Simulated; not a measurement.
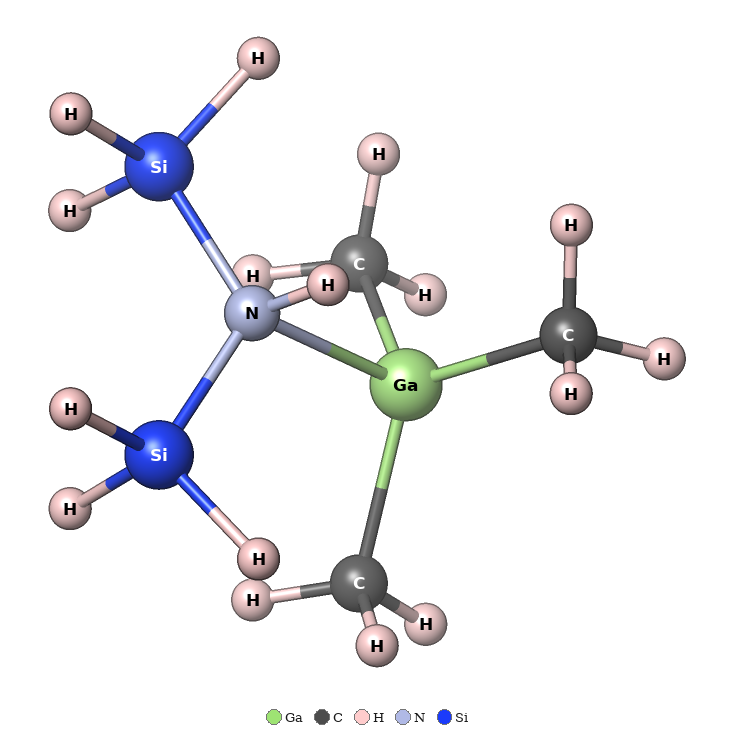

Atoms fade into the background with distance from the viewer. The computed geometry is a stationary point of PBE0-D4/def2-TZVP, a saddle point of order 1.

Q: Which symmetry elements does this geometry have?

A: It has 1 mirror plane, so the point group is Cs. The group has 2 operations. The geometry is achiral, and symmetry allows a dipole moment.

The PBE0-D4/def2-TZVP run behind this (23 atoms in its input) took 28 s of wall time on one NVIDIA H100 GPU, with 4 threads of AMD EPYC 7R13. The host and GPU were shared, and the program was a development build.
